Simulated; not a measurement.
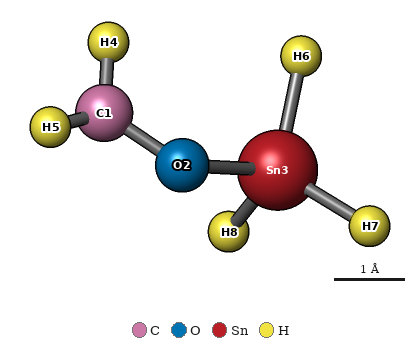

The input geometry (ball-and-stick view, seen at a tilt; atoms are numbered from 1 in the order of the input). Sticks mark near contacts. Bond lengths as drawn: C–H 1.10 Å, C–O 1.35 Å, H–Sn 1.71 to 1.72 Å and O–Sn 2.02 Å.

# Run report: CH5OSn, single-point calculation

CH5OSn, multiplicity 2, computed with MP2/def2-SVP, UHF, core potentials def2-SVP.

The geometry was optimised with B3LYP/def2-SVP.

### Output
```
Functional definition: HF
  name "HF"
  exchange = exact_x
  correlation = 0
875 factors; integrals over basis functions are off by at most 1.3e-3 eV
mean field evaluation 1: about -8945.5041 eV, gradient 2.0e1 eV
mean field evaluation 2: about -8945.5153 eV, gradient 2.0e1 eV
mean field evaluation 4: about -8947.5942 eV, gradient 2.7e0 eV
mean field evaluation 8: about -8947.6594 eV, gradient 2.0e-1 eV
mean field -8947.66039921 eV, -328.8204547290 hartree, gradient 3.3e-6 eV, S^2 0.761439; 0 other end points of the search recorded, 0 dependent functions left out
6 core orbitals not correlated: weight in the atoms' cores, before any rotation towards them, 1.000 or more for the frozen orbitals, at most 0.000 for the correlated occupied ones
reference -8947.66039921 eV, -328.8204547290 hartree; 15, 14 occupied and 58, 59 virtual orbitals, 875 factors
second order -11.49918541 eV of doubles, -0.00000000 eV of singles
Total energy: -8959.15958462 eV, -329.2430419983 hartree
```

This output came from the following input.

### Input file
```yaml
crystal:
  periodic: [false, false, false]
  atoms:
    - {symbol: C, position_ang: [-1.387844, 0.489019, 0.241083]}
    - {symbol: O, position_ang: [-0.770119, -0.554741, -0.352587]}
    - {symbol: Sn, position_ang: [1.243675, -0.752584, -0.294090]}
    - {symbol: H, position_ang: [-1.051231, 0.827621, 1.233069]}
    - {symbol: H, position_ang: [-2.440367, 0.623529, -0.034911]}
    - {symbol: H, position_ang: [1.703211, -0.563163, 1.351860]}
    - {symbol: H, position_ang: [1.475833, -2.337931, -0.892383]}
    - {symbol: H, position_ang: [1.912142, 0.467750, -1.300642]}
basis:
  gaussian:
    orbitals: def2-SVP
magnetization:
  spin_polarized: true
  initial_magnetization: 1
correlation:
  method: mp2
  frozen_orbitals: {C: 1, H: 0, O: 1, Sn: 4}
```

Launched with:
```bash
dft run in.yaml --threads 1 --pin off --max-ram 3480MiB --events-out events.jsonl --progress --plain --runs-dir runs
```

### Key numbers

```json
{"quantity": "outcome", "value": "converged"}
{"quantity": "total energy", "value": "−329.243042 hartree"}
{"quantity": "SCF energy", "value": "−328.820455 hartree"}
{"quantity": "MP2 energy", "value": "−329.243042 hartree"}
{"quantity": "correlation energy", "value": "−0.422587 hartree"}
{"quantity": "basis functions", "value": "79"}
{"quantity": "⟨S²⟩", "value": "0.761"}
{"quantity": "SCF solution under orbital rotations", "value": "stable"}
{"quantity": "hardware", "value": "1 thread of Arm Neoverse V2, 24 GiB of memory available, shared host"}
{"quantity": "wall time", "value": "1.3 s"}
{"quantity": "peak memory", "value": "0.15 GiB"}
```
